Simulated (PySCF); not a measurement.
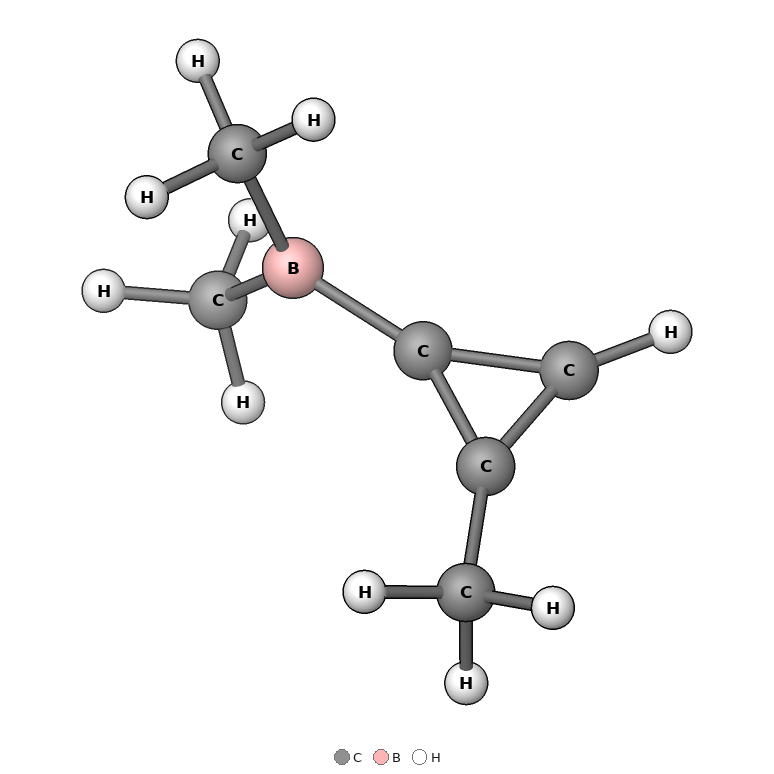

State: charge +1, singlet. The geometry was computed by an optimisation with GFN2-xTB. No frequency run is at hand to confirm it as a minimum. Level of theory: ωB97X-D/def2-SVPD, gas phase (PySCF 2.14.0). Excitations: vertical, linear response.

**What is the brightest of the 8 lowest singlets?**

6.56 eV.

**Estimate the mean static polarisability.**

75.7 bohr³.

**Give the HOMO energy (Kohn–Sham orbital) at this level.**

−15.39 eV.

**Estimate the lowest vertical singlet excitation.**

6.26 eV.

The geometry is semi-empirical. Around B such bond lengths and angles can be off by a tenth of an ångström or more and by several degrees, and values that hang on the shape move with them.

Timing: the TDDFT wB97X-D/def2-SVPD run behind this (17 atoms in its input) took 37 s of wall time on one thread of Arm Neoverse V2, with a peak memory of 0.91 GiB. The host was shared, so the time is rough.
